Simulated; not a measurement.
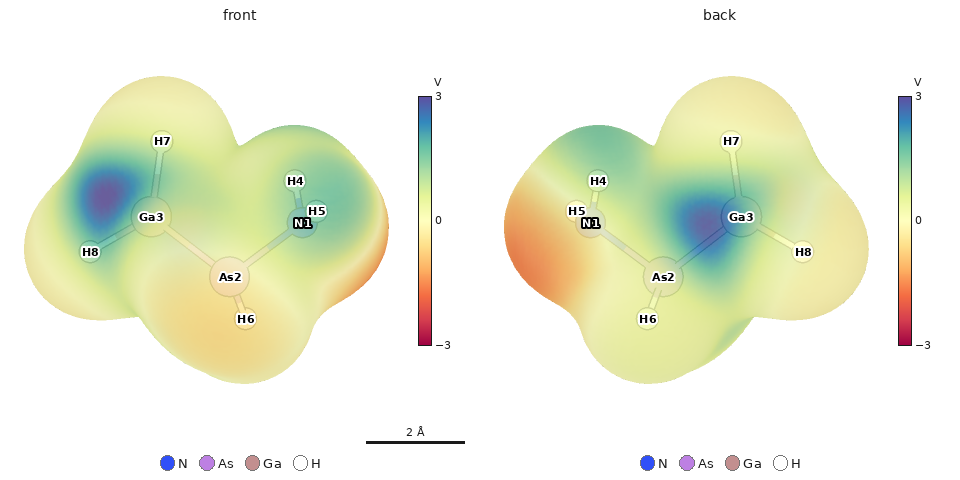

Figure 1: AsGaH$_{5}$N (SMILES N[AsH][GaH2]). The electrostatic potential painted on the density surface at 0.002 e/bohr³, seen from the front and from behind; the colour scale runs from red (negative) to blue (positive).

Geometry: PBE0-D4/def2-TZVP.

These are results of RKS PBE0-D4/def2-TZVPP, not measurements.

Input

```
crystal:
  periodic: [false, false, false]
  atoms:
    - {symbol: N, position_ang: [-0.403315, 1.508045, -0.762341]}
    - {symbol: As, position_ang: [-1.237525, 0.095686, 0.135621]}
    - {symbol: Ga, position_ang: [0.608429, -1.420875, 0.495852]}
    - {symbol: H, position_ang: [0.579343, 1.357923, -0.947372]}
    - {symbol: H, position_ang: [-0.870204, 1.657014, -1.646894]}
    - {symbol: H, position_ang: [-1.070201, 0.637589, 1.556719]}
    - {symbol: H, position_ang: [1.881879, -1.294909, -0.424528]}
    - {symbol: H, position_ang: [0.511594, -2.540473, 1.592954]}
basis:
  gaussian: {orbitals: def2-TZVPP}
hamiltonian: {xc: pbe0, dispersion: d4}
output: {orbitals: {seedname: orbitals}}
```

Run with:

```sh
dft run in.yaml --threads 4 --pin off --events-out ev --progress --plain --max-ram 10444MiB
```

### Where is the surface potential most negative and most positive?

The most negative region (about −1.6 V) lies over N1, the most positive (about +2.9 V) over Ga3. N1 is a likely acceptor of a hydrogen bond.

Time and hardware: the PBE0-D4/def2-TZVPP single point behind this (8 atoms in its input) needed 2.4 s of wall time on 4 threads of Arm Neoverse V1. The host was shared, and the program was a development build.
